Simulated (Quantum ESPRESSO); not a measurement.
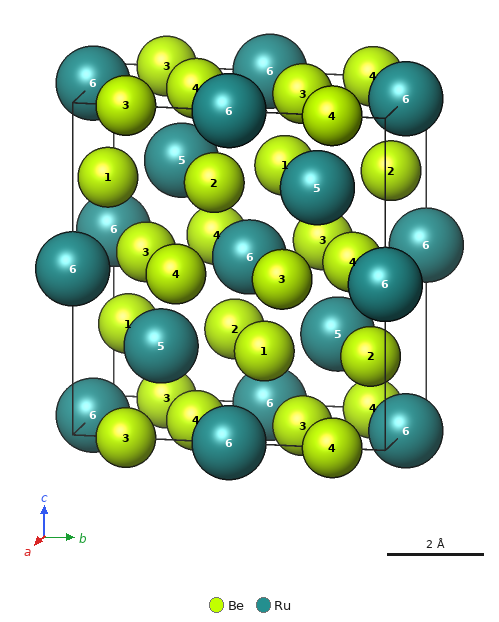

*The structure (spheres-only view of the cell 4 times as large as that of the calculation, set on its symmetry axes, seen slightly off an axis; atoms are numbered from 1 in the order of the input). An atom can appear more than once, as a periodic image.*

**Relaxation of cell and atoms of Be$_{2}$Ru (part 1 of 2)**

- system: Be$_{2}$Ru (6 atoms in the cell)
- method: Kohn-Sham DFT of a periodic cell, BLYP with D3(BJ), GBRV 1.5 PBEsol, no spin polarisation (Quantum ESPRESSO 7.5)

The structure was made by swapping elements on the sites of another compound; it need not be a known phase.

The input
```
&CONTROL
  calculation = 'vc-relax'
  prefix = 'pwscf'
  outdir = './tmp'
  pseudo_dir = './pseudo'
  tprnfor = .true.
  tstress = .true.
  disk_io = 'low'
  nstep = 40
  forc_conv_thr = 0.0004
  etot_conv_thr = 1d-05
/
&SYSTEM
  ibrav = 0
  A = 4.88089815
  nat = 6
  ntyp = 2
  ecutwfc = 45
  ecutrho = 360
  nbnd = 33
  input_dft = 'blyp'
  occupations = 'smearing'
  smearing = 'mv'
  degauss = 0.00999582
  vdw_corr = 'grimme-d3'
  dftd3_version = 4
/
&ELECTRONS
  conv_thr = 1.2d-09
  electron_maxstep = 120
  mixing_beta = 0.05
/
&IONS
  ion_dynamics = 'bfgs'
/
&CELL
  cell_dynamics = 'bfgs'
  press = 0
  press_conv_thr = 0.3
  cell_dofree = 'ibrav'
/
ATOMIC_SPECIES
Be     9.0122 be_pbesol_v1.4.uspp.F.UPF
Ru   101.0700 ru_pbesol_v1.2.uspp.F.UPF
CELL_PARAMETERS alat
   0.0000000000    0.6857850373    0.7278041501
   0.3943971193    0.0000000000    0.7278041501
   0.3943971193    0.6857850373    0.0000000000
ATOMIC_POSITIONS alat
Be     0.1971985597    0.1097256060    0.3639020751
Be     0.1971985597    0.5760594314    0.3639020751
Be     0.3943971193    0.2331669127    0.7278041501
Be     0.3943971193    1.1384031620    0.7278041501
Ru     0.5915956790    1.0286775560    1.0917062252
Ru     0.3943971193    0.6857850373    0.7278041501
K_POINTS automatic
5 5 5 0 0 0
```

Machine: 1 thread of Intel Xeon (Sapphire Rapids), 16 GiB of memory available, shared host.

Run as:
```bash
OMP_NUM_THREADS=1 pw.x -in pw.in > pw.out
```

The program's output
```
This program is part of the open-source Quantum ESPRESSO suite
     for quantum simulation of materials; please cite
         "P. Giannozzi et al., J. Phys.:Condens. Matter 21 395502 (2009);
         "P. Giannozzi et al., J. Phys.:Condens. Matter 29 465901 (2017);
         "P. Giannozzi et al., J. Chem. Phys. 152 154105 (2020);
          URL
     in publications or presentations arising from this work. More details at

     IMPORTANT: XC functional enforced from input :
     Exchange-correlation= BLYP
                           (   1   3   1   3   0   0   0)
     Any further DFT definition will be discarded
     Please, verify this is what you really want

     Message from routine setup:
     using ibrav=0 with symmetry is DISCOURAGED, use correct ibrav instead

     G-vector sticks info
     --------------------
     sticks:   dense  smooth     PW     G-vecs:    dense   smooth      PW
     Sum        1551     779    239                35575    12633    2167

     Using Slab Decomposition

     bravais-lattice index     =            0
     lattice parameter (alat)  =       9.2236  a.u.
     unit-cell volume          =     308.9314 (a.u.)^3
     number of atoms/cell      =            6
     number of atomic types    =            2
     number of electrons       =        48.00
     number of Kohn-Sham states=           33
     kinetic-energy cutoff     =      45.0000  Ry
     charge density cutoff     =     360.0000  Ry
     scf convergence threshold =      1.2E-09
     mixing beta               =       0.0500
     number of iterations used =            8  plain     mixing
     energy convergence thresh.=      1.0E-05
     force convergence thresh. =      4.0E-04
     press convergence thresh. =      3.0E-01
     Exchange-correlation= BLYP
                           (   1   3   1   3   0   0   0)
     nstep                     =           40

     celldm(1)=   9.223561  celldm(2)=   0.000000  celldm(3)=   0.000000
     celldm(4)=   0.000000  celldm(5)=   0.000000  celldm(6)=   0.000000

     crystal axes: (cart. coord. in units of alat)
               a(1) = (   0.000000   0.685785   0.727804 )
               a(2) = (   0.394397   0.000000   0.727804 )
               a(3) = (   0.394397   0.685785   0.000000 )

     reciprocal axes: (cart. coord. in units 2 pi/alat)
               b(1) = ( -1.267758  0.729091  0.686998 )
               b(2) = (  1.267758 -0.729091  0.686998 )
               b(3) = (  1.267758  0.729091 -0.686998 )

     PseudoPot. # 1 for Be read from file:
     be_pbesol_v1.4.uspp.F.UPF
     Pseudo is Ultrasoft, Zval =  4.0
     Generated by new atomic code, or converted to UPF format
     Using radial grid of  769 points,  6 beta functions with:
                l(1) =   0
                l(2) =   0
                l(3) =   0
                l(4) =   1
                l(5) =   1
                l(6) =   2
     Q(r) pseudized with 10 coefficients,  rinner =    1.000   1.000   1.000
                                                       1.000   1.000

     PseudoPot. # 2 for Ru read from file:
     ru_pbesol_v1.2.uspp.F.UPF
     Pseudo is Ultrasoft + core correction, Zval = 16.0
     Generated by new atomic code, or converted to UPF format
     Using radial grid of  967 points,  6 beta functions with:
                l(1) =   0
                l(2) =   0
                l(3) =   1
                l(4) =   1
                l(5) =   2
                l(6) =   2
     Q(r) pseudized with  8 coefficients,  rinner =    1.300   1.300   1.300
                                                       1.300   1.300

     atomic species   valence    mass     pseudopotential
     Be                4.00     9.01220     Be( 1.00)
     Ru               16.00   101.07000     Ru( 1.00)

      8 Sym. Ops., with inversion, found ( 4 have fractional translation)

   Cartesian axes

     site n.     atom                  positions (alat units)
         1        Be     tau(   1) = (   0.1971986   0.1097256   0.3639021  )
         2        Be     tau(   2) = (   0.1971986   0.5760594   0.3639021  )
         3        Be     tau(   3) = (   0.3943971   0.2331669   0.7278042  )
         4        Be     tau(   4) = (   0.3943971   1.1384032   0.7278042  )
         5        Ru     tau(   5) = (   0.5915957   1.0286776   1.0917062  )
         6        Ru     tau(   6) = (   0.3943971   0.6857850   0.7278042  )

     --------------------------------------------
     DFT-D3 Dispersion Correction (3-body terms):
     --------------------------------------------
       Reference C6 values for interpolation:

         atom   Coordination number   C6
         Be         0.000           514.97
         Be         0.981           271.69
         Be         1.970           110.27
         Ru         0.000          1196.40
         Ru         1.858           758.53
         Ru         8.889           478.01

       Values used:

         atom   Coordination number  R0_AB[au]  C6      C8
         Be        11.154            2.927    110.27   4913.22
         Be        11.154            2.927    110.27   4913.22
         Be        11.154            2.927    110.27   4913.22
         Be        11.154            2.927    110.27   4913.22
         Ru        14.389            3.271    478.01  48511.62
         Ru        14.389            3.271    478.01  48511.62

         Molecular C6 ( Ry / a.u.^6 ) =      7274.47

     number of k points=    27  Marzari-Vanderbilt smearing, width (Ry)=  0.0100
                       cart. coord. in units 2pi/alat
        k(    1) = (   0.0000000   0.0000000   0.0000000), wk =   0.0160000
        k(    2) = (   0.2535515   0.1458183  -0.1373996), wk =   0.1280000
        k(    3) = (   0.5071031   0.2916366  -0.2747992), wk =   0.1280000
        k(    4) = (   0.5071031   0.0000000   0.0000000), wk =   0.0320000
        k(    5) = (   0.7606546   0.1458183  -0.1373996), wk =   0.1280000
        k(    6) = (  -0.2535515  -0.4374549   0.4121988), wk =   0.1280000
        k(    7) = (   0.0000000  -0.2916366   0.2747992), wk =   0.0640000
        k(    8) = (   1.0142062   0.0000000   0.0000000), wk =   0.0320000
        k(    9) = (   0.0000000  -0.5832732   0.5495984), wk =   0.0640000
        k(   10) = (  -0.0000000   0.2916366   0.0000000), wk =   0.0320000
        k(   11) = (   0.2535515   0.4374549  -0.1373996), wk =   0.1280000
        k(   12) = (  -0.7606546  -0.1458183   0.4121988), wk =   0.1280000
        k(   13) = (  -0.5071031   0.0000000   0.2747992), wk =   0.0640000
        k(   14) = (  -0.0000000   0.0000000   0.2747992), wk =   0.0320000
        k(   15) = (   0.5071031   0.2916366   0.0000000), wk =   0.0640000
        k(   16) = (  -0.5071031  -0.2916366   0.5495984), wk =   0.1280000
        k(   17) = (  -0.2535515  -0.1458183   0.4121988), wk =   0.1280000
        k(   18) = (  -0.2535515  -0.4374549   0.6869980), wk =   0.0640000
        k(   19) = (   0.0000000  -0.2916366   0.5495984), wk =   0.0640000
        k(   20) = (  -0.2535515   0.7290914  -0.4121988), wk =   0.0640000
        k(   21) = (   0.0000000   0.5832732  -0.2747992), wk =   0.0640000
        k(   22) = (  -0.0000000   0.5832732   0.0000000), wk =   0.0320000
        k(   23) = (  -1.0142062  -0.0000000   0.5495984), wk =   0.0640000
        k(   24) = (  -0.7606546  -0.1458183   0.6869980), wk =   0.0640000
        k(   25) = (  -0.5071031   0.0000000   0.5495984), wk =   0.0640000
        k(   26) = (  -0.0000000   0.0000000   0.5495984), wk =   0.0320000
        k(   27) = (  -0.2535515  -0.1458183   0.6869980), wk =   0.0640000

     Dense  grid:    35575 G-vectors     FFT dimensions: (  60,  48,  48)

     Smooth grid:    12633 G-vectors     FFT dimensions: (  40,  36,  32)

     Check: negative core charge=   -0.000001

     Initial potential from superposition of free atoms

     starting charge      45.9993, renormalised to      48.0000

     negative rho (up, down):  1.476E-01 0.000E+00
     Starting wfcs are   46 randomized atomic wfcs

     Self-consistent Calculation

     iteration #  1     ecut=    45.00 Ry     beta= 0.05
     Davidson diagonalization with overlap
     ethr =  1.00E-02,  avg # of iterations =  2.9

     negative rho (up, down):  1.479E-01 0.000E+00

     total energy              =    -501.84994293 Ry
     estimated scf accuracy    <       3.31052690 Ry

     iteration #  2     ecut=    45.00 Ry     beta= 0.05
     Davidson diagonalization with overlap
     ethr =  6.90E-03,  avg # of iterations =  1.0

     negative rho (up, down):  1.495E-01 0.000E+00

     total energy              =    -500.86063272 Ry
     estimated scf accuracy    <       2.30565230 Ry

     iteration #  3     ecut=    45.00 Ry     beta= 0.05
     Davidson diagonalization with overlap
     ethr =  4.80E-03,  avg # of iterations =  2.0

     negative rho (up, down):  1.487E-01 0.000E+00

     total energy              =    -501.30677650 Ry
     estimated scf accuracy    <       0.15463626 Ry

     iteration #  4     ecut=    45.00 Ry     beta= 0.05
     Davidson diagonalization with overlap
     ethr =  3.22E-04,  avg # of iterations =  2.2

     negative rho (up, down):  1.494E-01 0.000E+00

     total energy              =    -501.31877227 Ry
     estimated scf accuracy    <       0.45838631 Ry

     iteration #  5     ecut=    45.00 Ry     beta= 0.05
     Davidson diagonalization with overlap
     ethr =  3.22E-04,  avg # of iterations =  2.0

     negative rho (up, down):  1.499E-01 0.000E+00

     total energy              =    -501.31537299 Ry
     estimated scf accuracy    <       0.06640877 Ry

     iteration #  6     ecut=    45.00 Ry     beta= 0.05
     Davidson diagonalization with overlap
     ethr =  1.38E-04,  avg # of iterations =  2.1

     negative rho (up, down):  1.500E-01 0.000E+00

     total energy              =    -501.33843239 Ry
     estimated scf accuracy    <       0.01865520 Ry

     iteration #  7     ecut=    45.00 Ry     beta= 0.05
     Davidson diagonalization with overlap
     ethr =  3.89E-05,  avg # of iterations =  2.0

     negative rho (up, down):  1.501E-01 0.000E+00

     total energy              =    -501.33283416 Ry
     estimated scf accuracy    <       0.01609379 Ry

     iteration #  8     ecut=    45.00 Ry     beta= 0.05
     Davidson diagonalization with overlap
     ethr =  3.35E-05,  avg # of iterations =  2.0

     negative rho (up, down):  1.500E-01 0.000E+00

     total energy              =    -501.33499554 Ry
     estimated scf accuracy    <       0.00014863 Ry

     iteration #  9     ecut=    45.00 Ry     beta= 0.05
     Davidson diagonalization with overlap
     ethr =  3.10E-07,  avg # of iterations =  4.6

     negative rho (up, down):  1.496E-01 0.000E+00

     total energy              =    -501.33502118 Ry
     estimated scf accuracy    <       0.00005506 Ry

     iteration # 10     ecut=    45.00 Ry     beta= 0.05
     Davidson diagonalization with overlap
     ethr =  1.15E-07,  avg # of iterations =  1.2

     negative rho (up, down):  1.494E-01 0.000E+00

     total energy              =    -501.33497982 Ry
     estimated scf accuracy    <       0.00009892 Ry

[... 93 further cycles ...]
     iteration # 14     ecut=    45.00 Ry     beta= 0.05
     Davidson diagonalization with overlap
     ethr =  4.17E-11,  avg # of iterations =  3.9

     negative rho (up, down):  1.484E-01 0.000E+00

     total energy              =    -501.52722576 Ry
     estimated scf accuracy    <       0.00000002 Ry

     iteration # 15     ecut=    45.00 Ry     beta= 0.05
     Davidson diagonalization with overlap
     ethr =  3.78E-11,  avg # of iterations =  1.0

     negative rho (up, down):  1.484E-01 0.000E+00

     total energy              =    -501.52722578 Ry
     estimated scf accuracy    <       0.00000002 Ry

     iteration # 16     ecut=    45.00 Ry     beta= 0.05
     Davidson diagonalization with overlap
     ethr =  3.24E-11,  avg # of iterations =  2.0

     negative rho (up, down):  1.484E-01 0.000E+00

     total energy              =    -501.52722580 Ry
     estimated scf accuracy    <       0.00000004 Ry

     iteration # 17     ecut=    45.00 Ry     beta= 0.05
     Davidson diagonalization with overlap
     ethr =  3.24E-11,  avg # of iterations =  2.4

     negative rho (up, down):  1.484E-01 0.000E+00

     total energy              =    -501.52722583 Ry
     estimated scf accuracy    <          8.2E-10 Ry

     iteration # 18     ecut=    45.00 Ry     beta= 0.05
     Davidson diagonalization with overlap
     ethr =  1.71E-12,  avg # of iterations =  1.0

     negative rho (up, down):  1.484E-01 0.000E+00

     total energy              =    -501.52722584 Ry
     estimated scf accuracy    <          8.9E-10 Ry

     iteration # 19     ecut=    45.00 Ry     beta= 0.05
     Davidson diagonalization with overlap
     ethr =  1.71E-12,  avg # of iterations =  2.0

     negative rho (up, down):  1.484E-01 0.000E+00

     total energy              =    -501.52722586 Ry
     estimated scf accuracy    <          3.5E-10 Ry

     iteration # 20     ecut=    45.00 Ry     beta= 0.05
     Davidson diagonalization with overlap
     ethr =  7.38E-13,  avg # of iterations =  2.0

     negative rho (up, down):  1.484E-01 0.000E+00

     total energy              =    -501.52722588 Ry
     estimated scf accuracy    <          4.2E-10 Ry

     iteration # 21     ecut=    45.00 Ry     beta= 0.05
     Davidson diagonalization with overlap
     ethr =  7.38E-13,  avg # of iterations =  1.0

     negative rho (up, down):  1.484E-01 0.000E+00

     total energy              =    -501.52722589 Ry
     estimated scf accuracy    <          7.9E-10 Ry

     iteration # 22     ecut=    45.00 Ry     beta= 0.05
     Davidson diagonalization with overlap
     ethr =  7.38E-13,  avg # of iterations =  1.7

     negative rho (up, down):  1.484E-01 0.000E+00

     total energy              =    -501.52722590 Ry
     estimated scf accuracy    <          3.7E-11 Ry

     iteration # 23     ecut=    45.00 Ry     beta= 0.05
     Davidson diagonalization with overlap
     ethr =  1.00E-13,  avg # of iterations =  2.0

     negative rho (up, down):  1.484E-01 0.000E+00

     End of self-consistent calculation

          k = 0.0000 0.0000 0.0000 (  1979 PWs)   bands (ev):

   -83.6364 -83.6308 -83.6288 -83.6245 -56.2584 -56.2030 -26.4462 -26.4213
   -26.2412 -26.2226 -26.2156 -26.1654   6.7042  10.2932  11.8140  11.8668
    12.0823  12.7155  12.9931  13.6215  13.8051  13.9791  15.3988  15.9458
    18.3469  18.7801  21.5855  21.6381  21.9448  22.1950  22.6597  23.5702
    24.0579

          k = 0.2412 0.1385-0.1214 (  1964 PWs)   bands (ev):
```

The BLYP+D3(BJ) cell relaxation behind this (6 atoms in its input) took 5.4 min (wall time) on one thread of Intel Xeon Platinum 8488C (Sapphire Rapids). The machine was shared, so the time is rough.
